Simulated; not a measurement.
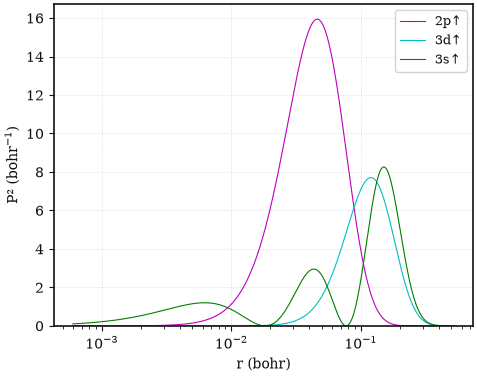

The Po⁶⁵⁺ ion in the configuration [Ar] 3d1 (high spin). All numbers are computed, not measured: scalar-relativistic Kohn-Sham, SCAN, spin-polarised, spherical densities, finite nucleus (the in-house radial solver).

```
Z 84
configuration [Ar] 3d1
relativity scalar-relativistic
functional scan,scan
spin polarised
nucleus finite rms 5.5628 fm
c 137.035999084
```

The plot shows the radial probability densities P² of 3s up, 3d up and 2p up.

Read the plot.

Answer. 2p up: outer maximum at 0.0460 bohr, ⟨r⟩ = 0.0591 bohr, 0 nodes, eigenvalue −19.42 keV; 3d up: outer maximum at 0.119 bohr, ⟨r⟩ = 0.141 bohr, 0 nodes, eigenvalue −7199 eV; 3s up: outer maximum at 0.150 bohr, ⟨r⟩ = 0.159 bohr, 2 nodes, eigenvalue −8506 eV.

Time and hardware: the run behind this took 0.12 s of wall time on one thread (processor not recorded).
